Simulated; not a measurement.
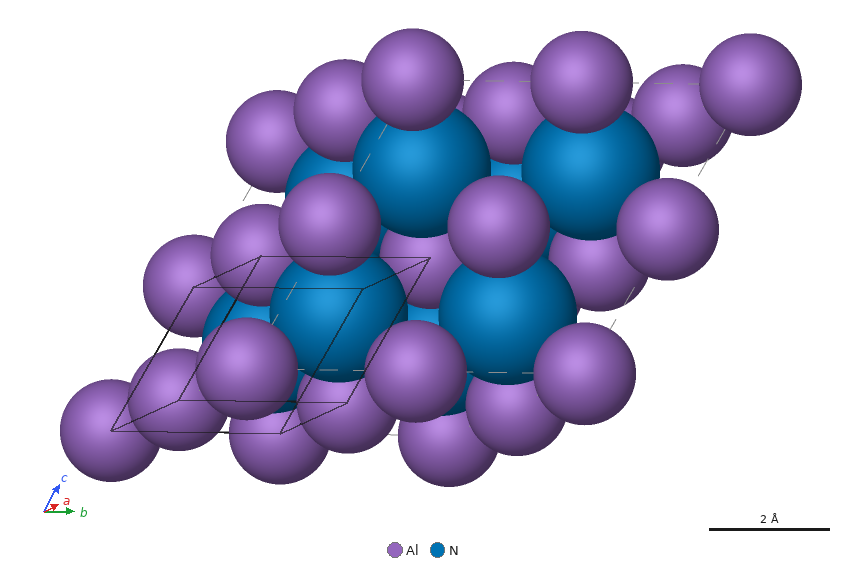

Space-filling model, viewed from a general direction. A 2×2×2 array of cells is drawn; the simulation cell has the solid edges.

Here is the input:
```yaml
crystal:
  lattice:
    - [0.0, 1.9986797676, 2.0351329808]
    - [1.9986797676, 0.0, 2.0351329808]
    - [1.9986797676, 1.9986797676, 0.0]
  atoms:
    - { symbol: Al, position: [0.0, 0.0, 0.0] }
    - { symbol: "N", position: [0.5, 0.5, 0.5] }
kpoints:
  mp_grid: { grid: [10, 10, 10] }
hamiltonian:
  xc: r2scan
scf:
  occupations: { method: fixed }
dielectric: {}
```
Run as:
```sh
dft run input.yaml --threads 2 --pin off --max-ram 29491MiB --backend cpu --events-out ev --progress --plain --runs-dir out
```

Theory: DFT, r2SCAN, plane waves, PAW. Numerical settings: plane waves up to 500 eV, k-grid 10×10×10, no spin polarisation.

Q: Does it come out as a metal, or with a gap?

A: An insulator at this level, with a gap of 5.51 eV, indirect; the smallest direct gap is 6.62 eV.

Q: How strongly do the electrons screen (ε∞)?

A: ε∞ averages 4.7.

Starting structure: a structure type filled with these elements by a generator (whether the compound takes this form wasn't checked). The cell was then strained or its atoms displaced on purpose. It went into a calculation with the program.

Cost: the run behind this (2 atoms in its input) took 33 s of wall time on 2 threads of AMD EPYC 7R13 (Zen 3), with a peak memory of 0.75 GiB. The host was shared, and the program was a development build.
